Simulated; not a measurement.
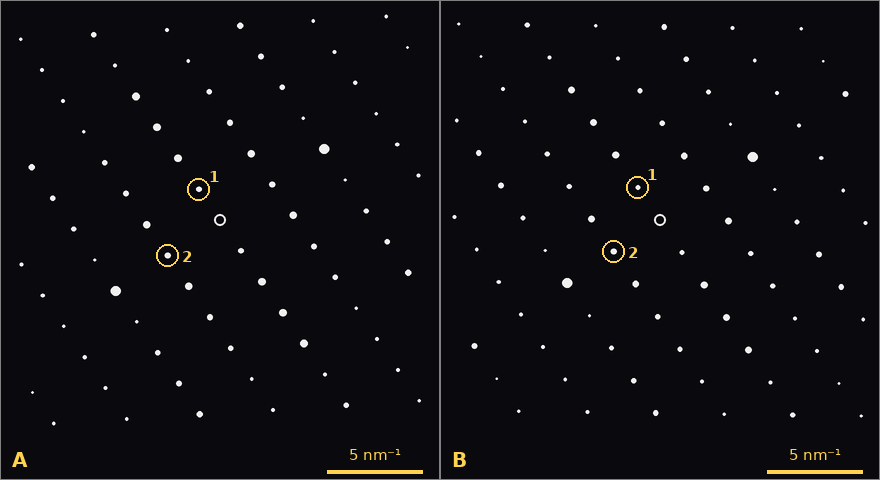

Kinematic electron diffraction patterns (120 kV, B = 0.5 Å², same scale) along [110] of the run's own cell, for the start and the end of one relaxation of Al2P3 with the program, DFT PBE, scalar-relativistic, plane waves, PAW. k mesh 6×6×12. The start is a generated model structure, and the relaxation ends in the nearest stationary point of its symmetry, not necessarily the ground state. Spot 1 is -1 1 0 and spot 2 is 0 0 1 in both.

Start structure:

```yaml
crystal:
  lattice:
    - [6.80094, 0.00000, 0.00000]
    - [0.00000, 6.80094, 0.00000]
    - [0.00000, 0.00000, 3.37316]
  atoms:
    - { symbol: Al, position: [0.35202, 0.85202, 0.00000] }
    - { symbol: Al, position: [0.14798, 0.35202, 0.00000] }
    - { symbol: Al, position: [0.64798, 0.14798, 0.00000] }
    - { symbol: Al, position: [0.85202, 0.64798, 0.00000] }
    - { symbol: P, position: [0.00000, 0.00000, 0.00000] }
    - { symbol: P, position: [0.50000, 0.50000, 0.00000] }
    - { symbol: P, position: [0.15265, 0.65265, 0.50000] }
    - { symbol: P, position: [0.34735, 0.15265, 0.50000] }
    - { symbol: P, position: [0.84735, 0.34735, 0.50000] }
    - { symbol: P, position: [0.65265, 0.84735, 0.50000] }
```

Q: Which pattern belongs to the start structure, and which to the relaxed one?

A: B is the start: its cell gives d(1) = 4.809 Å, d(2) = 3.373 Å and an angle of 90.0°. A is the relaxed structure, with d(1) = 5.065 Å (+5.3 %), d(2) = 3.002 Å (-11.0 %) and 90.0°.

Q: Name reflections whose intensity changes strongly on relaxation.

A: 4 -4 0 goes from 18 to 33 % of the strongest spot; 2 -2 -1 goes from 5.8 to 11 % of the strongest spot.

Q: Summarise the relaxation behind the change.

A: The volume changed by -1.3 % to 15.40 Å³ an atom; with the mean shift removed, the atoms moved by up to 0.07 Å relative to the cell; the space group stayed P4/mbm (No. 127); the free energy fell by 12 meV an atom. Relaxed cell: a = 7.162 Å, b = 7.162 Å, c = 3.002 Å, α = 90.00°, β = 90.00°, γ = 90.00°.

Timing: the PBE cell relaxation behind this (10 atoms in its input) took 2.9 min on one thread of Intel Xeon 6975P-C (Granite Rapids), with a peak memory of 0.59 GiB. Launch command: `dft run input.yaml --threads 1 --pin off --max-ram 2560MiB --backend cpu --events-out ev --progress --plain --runs-dir out`. The host was shared, and the program was a development build.
